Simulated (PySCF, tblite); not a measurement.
# AlF₃: metal-cation adducts

Wanted: metal-cation adducts for AlF₃ (`[F][Al]([F])[F]`).

Computed with tblite 0.8.0 and PySCF 2.14.0 and routines of our own; the level stands in each step. Atoms count from 0.

## 1. The system as given

4 atoms, charge 0, multiplicity 1; geometry from: start built from the parent or by distance geometry.

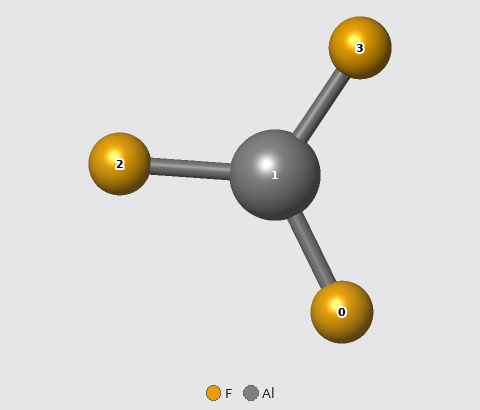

The starting geometry (fluorine amber, aluminium grey); sticks join atoms by distance alone.

## 2. Relaxing the molecule with GFN2-xTB

The job: settings as JSON, then the geometry in Å.

```
{"job": {"kind": "relax", "xc": "GFN2-xTB", "basis": "xTB"}, "charge": 0, "multiplicity": 1}
F     -1.002200    -1.484600    -0.031900
Al    -0.003700    -0.005300     0.053800
F      1.813400    -0.121800    -0.021500
F     -0.787100     1.621200    -0.046100
```

Launch:

```sh
> OMP_NUM_THREADS=1 python redox_run.py task.json out
```

One launch serves the whole session: the jobs run in the order shown.

The program printed:

```text
step      E/eV     max force
  0    -420.93919    2.888
  1    -421.25511    2.529
  2    -421.67019    2.464
  3    -421.79860    0.852
  4    -421.83058    0.211
  5    -421.83228    0.096
  6    -421.83248    0.085
  7    -421.83311    0.011
  8    -421.83312    0.006
```

Relaxation path:

| step | energy from step 0 (eV) | largest force (eV/Å) |
| --- | --- | --- |
| 0 | 0.0000 | 2.8875 |
| 1 | -0.3159 | 2.5286 |
| 2 | -0.7310 | 2.4642 |
| 3 | -0.8594 | 0.8522 |
| 4 | -0.8914 | 0.2106 |
| 5 | -0.8931 | 0.0960 |
| 6 | -0.8933 | 0.0848 |
| 7 | -0.8939 | 0.0110 |
| 8 | -0.8939 | 0.0058 |

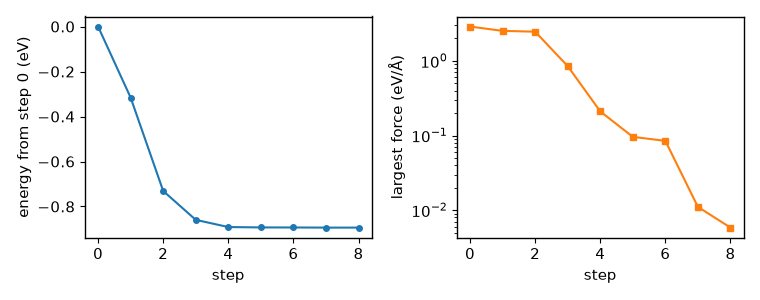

Energy and largest force along the relaxation.

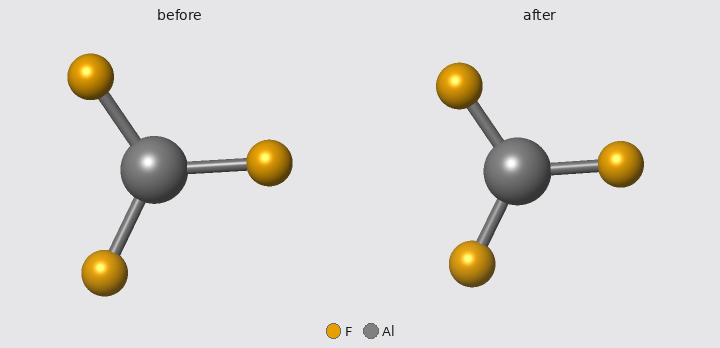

The geometry before (left) and after (right).

Distances of close pairs at the start and the end, largest changes first:

| bond | before (Å) | after (Å) | change (Å) |
| --- | --- | --- | --- |
| Al1–F2 | 1.822 | 1.632 | -0.191 |
| Al1–F3 | 1.808 | 1.631 | -0.177 |
| F0–Al1 | 1.787 | 1.631 | -0.155 |

The final coordinates are the input of the step that follows.

## 3. Infrared spectrum with GFN2-xTB

The job: settings as JSON, then the geometry in Å.

```
{"job": {"kind": "ir", "xc": "GFN2-xTB", "basis": "xTB"}, "charge": 0, "multiplicity": 1}
F     -0.908270    -1.348863    -0.010478
Al     0.006296     0.002136    -0.011507
F      1.633885    -0.110876    -0.000625
F     -0.711444     1.467148    -0.023098
```

The program printed:

```text
mode    cm-1     km/mol
  1     196.2     35.57
  2     196.3     35.67
  3     297.8     90.59
  4     633.5      0.00
  5     893.8    153.76
  6     894.5    153.98
ZPE 18.615  H(298)-E 33.280  G(298)-E -50.681 kJ/mol  S 281.61 J/(mol K)
```

The strongest bands and the atoms that carry them (share of the mass-weighted mode):

| cm⁻¹ | km/mol | atoms |
| --- | --- | --- |
| 196 | 35.6 | F0 40 %, F3 31 %, Al1 16 %, F2 13 % |
| 196 | 35.7 | F2 43 %, F3 25 %, F0 16 %, Al1 16 % |
| 298 | 90.6 | Al1 68 %, F2 11 %, F0 11 %, F3 11 % |
| 894 | 153.8 | Al1 52 %, F3 25 %, F0 23 % |
| 894 | 154.0 | Al1 52 %, F2 32 % |

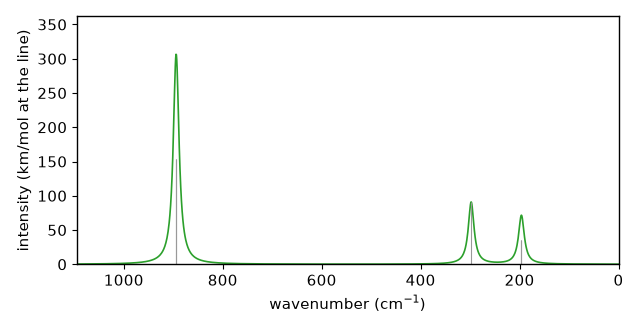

The infrared spectrum from these modes, unscaled. Lines are broadened to a width of 14 cm⁻¹ (Lorentzian).

## 4. Geometry optimisation at B3LYP-D3(BJ)/def2-SVP

The job: settings as JSON, then the geometry in Å.

```
{"job": {"xc": "B3LYP", "basis": "def2-SVP", "d3": "d3bj", "grid": 1, "kind": "geom"}, "charge": 0, "multiplicity": 1}
F     -0.908270    -1.348863    -0.010478
Al     0.006296     0.002136    -0.011507
F      1.633885    -0.110876    -0.000625
F     -0.711444     1.467148    -0.023098
```

The program printed:

```text
step   0  E = -541.87938104  max force = 0.009706
step   1  E = -541.87984656  max force = 0.002642
step   2  E = -541.87990879  max force = 0.000783
step   3  E = -541.87991258  max force = 0.000064
optimisation converged
```

It took 3.6 s on 1 thread of Arm Neoverse V2, shared host.

Relaxation path:

| step | energy from step 0 (eV) | largest force component (eV/Å) |
| --- | --- | --- |
| 0 | 0.0000 | 0.4991 |
| 1 | -0.0127 | 0.1359 |
| 2 | -0.0144 | 0.0403 |
| 3 | -0.0145 | 0.0033 |

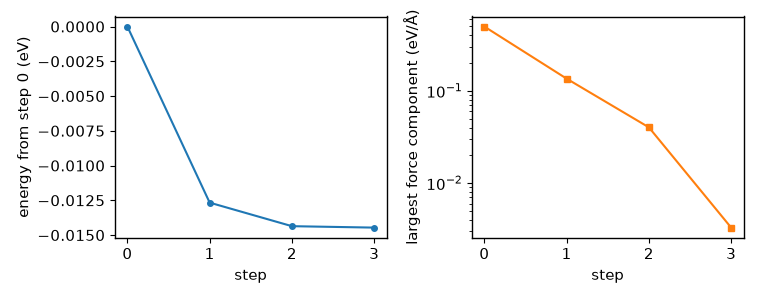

Energy and force, step by step.

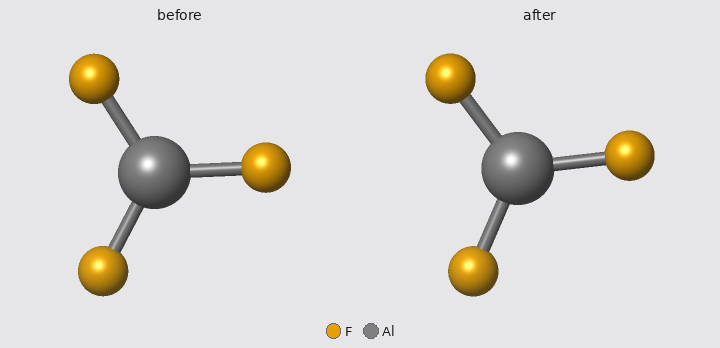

The geometry before (left) and after (right).

Distances of close pairs at the start and the end, largest changes first:

| bond | before (Å) | after (Å) | change (Å) |
| --- | --- | --- | --- |
| Al1–F3 | 1.631 | 1.645 | +0.014 |
| F0–Al1 | 1.631 | 1.645 | +0.014 |
| Al1–F2 | 1.632 | 1.645 | +0.014 |

The end geometry stands in the next job.

| at the end point | value |
| --- | --- |
| point group (found at 0.08 Å tolerance) | D3h |
| rotational constants (GHz, main isotopes) | 6.565, 6.541, 3.276 |
| dipole moment (D) | 0.01 |

## 5. Harmonic vibrations (AlF₃): B3LYP-D3(BJ)/def2-SVP

The job: settings as JSON, then the geometry in Å.

```
{"job": {"xc": "B3LYP", "basis": "def2-SVP", "d3": "d3bj", "grid": 2, "kind": "hessian"}, "charge": 0, "multiplicity": 1}
F     -0.816922    -1.421727    -0.011363
Al     0.006074     0.002663    -0.011365
F      1.651220     0.003512    -0.011150
F     -0.820196     1.425133    -0.011547
```

The program printed:

```text
coarse grid: 4888 points
cycle   1  E = -541.6216824960  dE =  1.727e-01  |g| = 1.049e+00  |ddm| = 2.166e+00
cycle   2  E = -541.2784383576  dE =  3.432e-01  |g| = 1.805e+00  |ddm| = 1.860e+00
cycle   3  E = -541.8117851067  dE = -5.333e-01  |g| = 9.982e-03  |ddm| = 1.176e+00
cycle   4  E = -541.8118112932  dE = -2.619e-05  |g| = 3.402e-03  |ddm| = 1.323e-02
cycle   5  E = -541.8118128870  dE = -1.594e-06  |g| = 1.479e-03  |ddm| = 2.586e-03
final grid: 46704 points
cycle   6  E = -541.8795717086  dE = -1.688e-05  |g| = 5.978e-03  |ddm| = 9.283e-03
cycle   7  E = -541.8795635984  dE =  8.110e-06  |g| = 9.353e-03  |ddm| = 8.888e-03
cycle   8  E = -541.8795775085  dE = -1.391e-05  |g| = 2.179e-04  |ddm| = 5.461e-03
cycle   9  E = -541.8795775112  dE = -2.643e-09  |g| = 1.639e-04  |ddm| = 1.968e-04
cycle  10  E = -541.8795775154  dE = -4.207e-09  |g| = 2.618e-05  |ddm| = 1.039e-04
cycle  11  E = -541.8795775155  dE = -1.125e-10  |g| = 1.342e-06  |ddm| = 2.257e-05
cycle  12  E = -541.8795775155  dE = -1.592e-12  |g| = 7.894e-08  |ddm| = 1.736e-06
converged SCF energy = -541.8795775155

mode    cm-1
  1     246.6
  2     247.1
  3     295.6
  4     700.9
  5     988.4
  6     989.1
ZPE 20.742  H(298)-E 34.850  G(298)-E -47.938 kJ/mol  S 277.67 J/(mol K)
```

Wall time 15 s (1 thread of Arm Neoverse V2, shared host); peak memory 0.82 GiB.

Zero-point energy 20.74 kJ/mol (xTB gave 18.61).

## 6. Single point (AlF₃): PBE0-D3(BJ)/def2-TZVP

Geometry: B3LYP-D3(BJ)/def2-SVP.

The job: settings as JSON, then the geometry in Å.

```
{"job": {"kind": "sp", "xc": "PBE0", "basis": "def2-TZVP", "d3": "d3bj", "grid": 2}, "charge": 0, "multiplicity": 1}
F     -0.816922    -1.421727    -0.011363
Al     0.006074     0.002663    -0.011365
F      1.651220     0.003512    -0.011150
F     -0.820196     1.425133    -0.011547
```

The program printed:

```text
coarse grid: 4888 points
cycle   1  E = -541.7640586312  dE =  1.282e-01  |g| = 9.909e-01  |ddm| = 2.023e+00
cycle   2  E = -541.5190390108  dE =  2.450e-01  |g| = 1.655e+00  |ddm| = 1.185e+00
cycle   3  E = -541.9190589501  dE = -4.000e-01  |g| = 1.607e-02  |ddm| = 7.140e-01
cycle   4  E = -541.9190837051  dE = -2.476e-05  |g| = 7.937e-03  |ddm| = 1.576e-02
cycle   5  E = -541.9190899894  dE = -6.284e-06  |g| = 1.545e-03  |ddm| = 3.026e-03
final grid: 46704 points
cycle   6  E = -541.9327546315  dE = -4.999e-05  |g| = 4.153e-03  |ddm| = 1.354e-02
cycle   7  E = -541.9327521500  dE =  2.481e-06  |g| = 5.856e-03  |ddm| = 3.642e-03
cycle   8  E = -541.9327568860  dE = -4.736e-06  |g| = 4.003e-04  |ddm| = 2.281e-03
cycle   9  E = -541.9327569059  dE = -1.990e-08  |g| = 1.197e-04  |ddm| = 2.316e-04
cycle  10  E = -541.9327569074  dE = -1.509e-09  |g| = 5.835e-05  |ddm| = 6.087e-05
converged SCF energy = -541.9327569074
```

It took 1.8 s on 1 thread of Arm Neoverse V2, shared host.

## 7. Geometry optimisation with GFN2-xTB

This step treats AlAgF₃+, `[F][Al]([F])[F].[Ag+]`.

The job: settings as JSON, then the geometry in Å.

```
{"job": {"kind": "relax", "xc": "GFN2-xTB", "basis": "xTB"}, "charge": 1, "multiplicity": 1}
F     -0.800700    -1.427800    -0.016600
Al    -0.004700     0.011300    -0.034400
F      1.668700    -0.004100    -0.008000
F     -0.822700     1.439800    -0.032100
Ag    -1.850700    -3.249500    -0.331400
```

The program printed:

```text
step      E/eV     max force
  0    -514.77977    2.800
  1    -514.89671    1.013
  2    -514.94284    0.678
  3    -514.97213    0.734
  4    -515.01613    0.506
  5    -515.02591    0.212
  6    -515.02764    0.132
  7    -515.02845    0.067
  8    -515.02878    0.062
  9    -515.02913    0.095
 10    -515.02974    0.140
 11    -515.03066    0.162
 12    -515.03159    0.121
 13    -515.03205    0.055
 14    -515.03217    0.031
 15    -515.03224    0.041
 16    -515.03239    0.062
 17    -515.03268    0.095
 18    -515.03315    0.117
 19    -515.03361    0.091
 20    -515.03387    0.053
 21    -515.03397    0.045
 22    -515.03405    0.048
 23    -515.03415    0.044
 24    -515.03422    0.026
 25    -515.03424    0.012
 26    -515.03425    0.010
 27    -515.03426    0.013
 28    -515.03427    0.015
 29    -515.03428    0.012
 30    -515.03429    0.004
```

The steps of the relaxation:

| step | energy from step 0 (eV) | largest force (eV/Å) |
| --- | --- | --- |
| 0 | 0.0000 | 2.8001 |
| 1 | -0.1169 | 1.0131 |
| 2 | -0.1631 | 0.6782 |
| 3 | -0.1924 | 0.7342 |
| 4 | -0.2364 | 0.5062 |
| 5 | -0.2461 | 0.2116 |
| 6 | -0.2479 | 0.1324 |
| 7 | -0.2487 | 0.0669 |
| 8 | -0.2490 | 0.0619 |
| 9 | -0.2494 | 0.0953 |
| 10 | -0.2500 | 0.1400 |
| 11 | -0.2509 | 0.1622 |
| 12 | -0.2518 | 0.1213 |
| 13 | -0.2523 | 0.0550 |
| 14 | -0.2524 | 0.0306 |
| 15 | -0.2525 | 0.0412 |
| 16 | -0.2526 | 0.0618 |
| 17 | -0.2529 | 0.0952 |
| 18 | -0.2534 | 0.1165 |
| 19 | -0.2538 | 0.0915 |
| 20 | -0.2541 | 0.0527 |
| 21 | -0.2542 | 0.0453 |
| 22 | -0.2543 | 0.0483 |
| 23 | -0.2544 | 0.0438 |
| 24 | -0.2545 | 0.0260 |
| 25 | -0.2545 | 0.0117 |
| 26 | -0.2545 | 0.0104 |
| 27 | -0.2545 | 0.0127 |
| 28 | -0.2545 | 0.0149 |
| 29 | -0.2545 | 0.0118 |
| 30 | -0.2545 | 0.0041 |

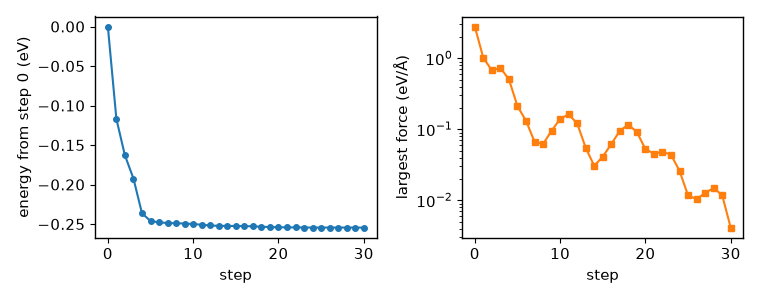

Energy and largest force along the relaxation.

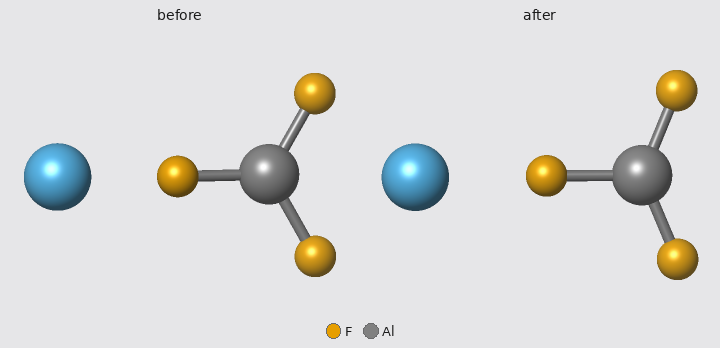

Before and after, at one scale.

Distances of close pairs at the start and the end, largest changes first:

| bond | before (Å) | after (Å) | change (Å) |
| --- | --- | --- | --- |
| F0–Ag4 | 2.126 | 2.338 | +0.212 |
| Al1–F2 | 1.674 | 1.617 | -0.056 |
| F0–Al1 | 1.645 | 1.699 | +0.055 |
| Al1–F3 | 1.646 | 1.617 | -0.029 |

The next job starts from the end point, and lists it.

## 8. Harmonic vibrations with GFN2-xTB

The job: settings as JSON, then the geometry in Å.

```
{"job": {"kind": "ir", "xc": "GFN2-xTB", "basis": "xTB"}, "charge": 1, "multiplicity": 1}
F     -0.761824    -1.338940    -0.135310
Al     0.082547     0.131677    -0.028031
F      1.685872    -0.073089     0.023987
F     -0.899637     1.416080    -0.000542
Ag    -1.917049    -3.366093    -0.282668
```

The program printed:

```text
mode    cm-1     km/mol
  1      21.7      0.19
  2      69.4      0.91
  3     114.6     19.39
  4     196.9     35.54
  5     224.8     25.57
  6     291.0     96.12
  7     592.7     75.65
  8     769.7    161.09
  9     972.8    130.73
ZPE 19.462  H(298)-E 40.431  G(298)-E -67.884 kJ/mol  S 363.29 J/(mol K)
```

Which atoms move in the most intense modes:

| cm⁻¹ | km/mol | atoms |
| --- | --- | --- |
| 69 | 0.9 | F0 78 % |
| 115 | 19.4 | Ag4 38 %, F3 27 %, F2 27 % |
| 197 | 35.5 | F0 58 %, F2 15 %, F3 15 %, Al1 11 % |
| 225 | 25.6 | Al1 34 %, F3 20 %, F2 20 %, F0 19 % |
| 291 | 96.1 | Al1 66 %, F3 11 %, F2 11 %, F0 11 % |
| 593 | 75.7 | F0 57 %, F3 17 %, F2 17 % |
| 770 | 161.1 | Al1 38 %, F2 26 %, F3 26 %, F0 11 % |
| 973 | 130.7 | Al1 55 %, F3 23 %, F2 23 % |

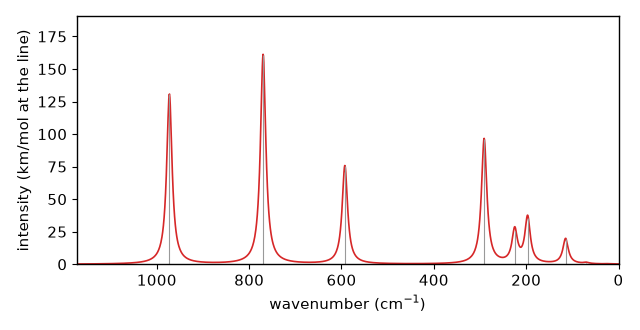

The infrared spectrum from these modes, unscaled. Lines are broadened to a width of 14 cm⁻¹ (Lorentzian).

## 9. Optimising the geometry at B3LYP-D3(BJ)/def2-SVP

This step treats AlAgF3+, `[F][Al]([F])[F].[Ag+]`.

The job: settings as JSON, then the geometry in Å.

```
{"job": {"xc": "B3LYP", "basis": "def2-SVP", "d3": "d3bj", "grid": 1, "kind": "geom"}, "charge": 1, "multiplicity": 1}
F     -0.761824    -1.338940    -0.135310
Al     0.082547     0.131677    -0.028031
F      1.685872    -0.073089     0.023987
F     -0.899637     1.416080    -0.000542
Ag    -1.917049    -3.366093    -0.282668
```

The program printed:

```text
step   0  E = -688.61981866  max force = 0.011160
step   1  E = -688.62113209  max force = 0.001924
step   2  E = -688.62119023  max force = 0.000947
step   3  E = -688.62120340  max force = 0.001035
step   4  E = -688.62122917  max force = 0.000462
step   5  E = -688.62124749  max force = 0.000542
step   6  E = -688.62130962  max force = 0.001436
step   7  E = -688.62129461  max force = 0.001126
step   8  E = -688.62132540  max force = 0.000489
step   9  E = -688.62132722  max force = 0.000569
step  10  E = -688.62133267  max force = 0.000519
step  11  E = -688.62134092  max force = 0.000299
optimisation converged
```

Wall time 36 s (1 thread of Arm Neoverse V2, shared host).

Relaxation path:

| step | energy from step 0 (eV) | largest force component (eV/Å) |
| --- | --- | --- |
| 0 | 0.0000 | 0.5739 |
| 1 | -0.0357 | 0.0989 |
| 2 | -0.0373 | 0.0487 |
| 3 | -0.0377 | 0.0532 |
| 4 | -0.0384 | 0.0238 |
| 5 | -0.0389 | 0.0279 |
| 6 | -0.0406 | 0.0738 |
| 7 | -0.0402 | 0.0579 |
| 8 | -0.0410 | 0.0251 |
| 9 | -0.0411 | 0.0293 |
| 10 | -0.0412 | 0.0267 |
| 11 | -0.0414 | 0.0154 |

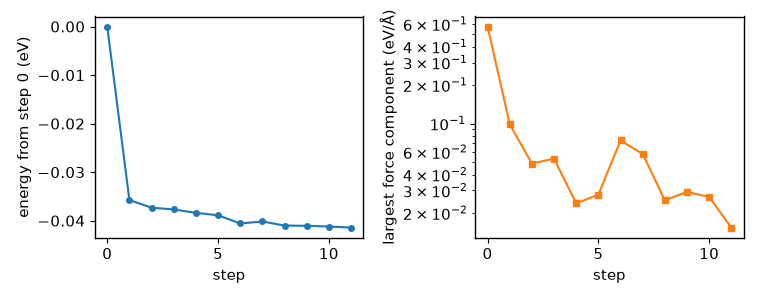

Energy and largest force along the relaxation.

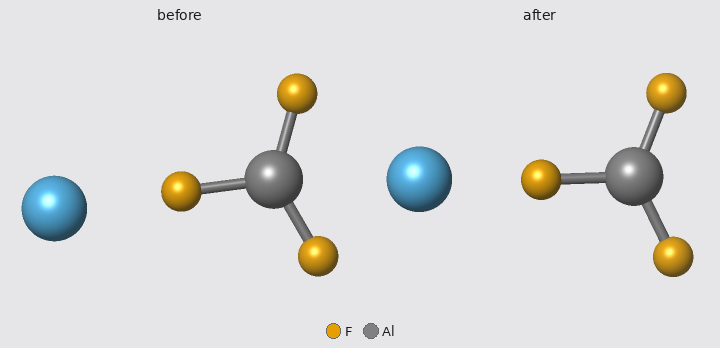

Before and after, at one scale.

Distances of close pairs at the start and the end, largest changes first:

| bond | before (Å) | after (Å) | change (Å) |
| --- | --- | --- | --- |
| F0–Ag4 | 2.338 | 2.228 | -0.110 |
| Al1–F2 | 1.617 | 1.631 | +0.014 |
| Al1–F3 | 1.617 | 1.631 | +0.014 |
| F0–Al1 | 1.699 | 1.706 | +0.006 |

The next job starts from the end point, and lists it.

| at the end point | value |
| --- | --- |
| rotational constants (GHz, main isotopes) | 5.972, 0.659, 0.594 |

## 10. Harmonic vibrations (AlAgF3+): B3LYP-D3(BJ)/def2-SVP

The job: settings as JSON, then the geometry in Å.

```
{"job": {"xc": "B3LYP", "basis": "def2-SVP", "d3": "d3bj", "grid": 2, "kind": "hessian"}, "charge": 1, "multiplicity": 1}
F     -0.833265    -1.343958    -0.058757
Al     0.153148     0.047505    -0.070289
F      1.754020    -0.266161    -0.082615
F     -0.693472     1.441773    -0.072717
Ag    -2.190346    -3.109470    -0.138469
```

The program printed:

```text
coarse grid: 30464 points
cycle   1  E = -686.4034580744  dE = -9.896e+00  |g| = 1.932e+00  |ddm| = 5.449e+00
cycle   2  E = -647.2796450465  dE =  3.912e+01  |g| = 6.709e+00  |ddm| = 1.800e+01
cycle   3  E = -688.3585637496  dE = -4.108e+01  |g| = 1.199e+00  |ddm| = 1.704e+01
cycle   4  E = -688.5247837928  dE = -1.662e-01  |g| = 7.405e-01  |ddm| = 1.287e+00
cycle   5  E = -688.6196203897  dE = -9.484e-02  |g| = 7.763e-02  |ddm| = 4.819e-01
cycle   6  E = -688.6203535688  dE = -7.332e-04  |g| = 6.889e-02  |ddm| = 9.326e-02
cycle   7  E = -688.6211960007  dE = -8.424e-04  |g| = 2.370e-02  |ddm| = 4.345e-02
cycle   8  E = -688.6213273986  dE = -1.314e-04  |g| = 8.347e-03  |ddm| = 2.393e-02
cycle   9  E = -688.6213393574  dE = -1.196e-05  |g| = 3.080e-03  |ddm| = 7.206e-03
cycle  10  E = -688.6213408618  dE = -1.504e-06  |g| = 5.676e-04  |ddm| = 2.257e-03
final grid: 61144 points
cycle  11  E = -688.6211950629  dE = -2.830e-08  |g| = 8.726e-04  |ddm| = 1.100e-03
cycle  12  E = -688.6211948554  dE =  2.075e-07  |g| = 1.430e-03  |ddm| = 1.408e-03
cycle  13  E = -688.6211951870  dE = -3.316e-07  |g| = 4.488e-05  |ddm| = 8.735e-04
cycle  14  E = -688.6211951873  dE = -2.922e-10  |g| = 1.981e-05  |ddm| = 4.338e-05
cycle  15  E = -688.6211951874  dE = -6.366e-11  |g| = 3.878e-06  |ddm| = 1.333e-05
converged SCF energy = -688.6211951874

mode    cm-1
  1      26.9
  2      60.6
  3     140.4
  4     246.3
  5     269.5
  6     279.3
  7     684.8
  8     873.4
  9    1056.9
ZPE 21.761  H(298)-E 42.083  G(298)-E -66.241 kJ/mol  S 363.32 J/(mol K)
```

It took 65 s on 1 thread of Arm Neoverse V2, shared host; peak memory 1.3 GiB.

Zero-point energy 21.76 kJ/mol (xTB gave 19.46).

(Part 1 of 3 ends here.)
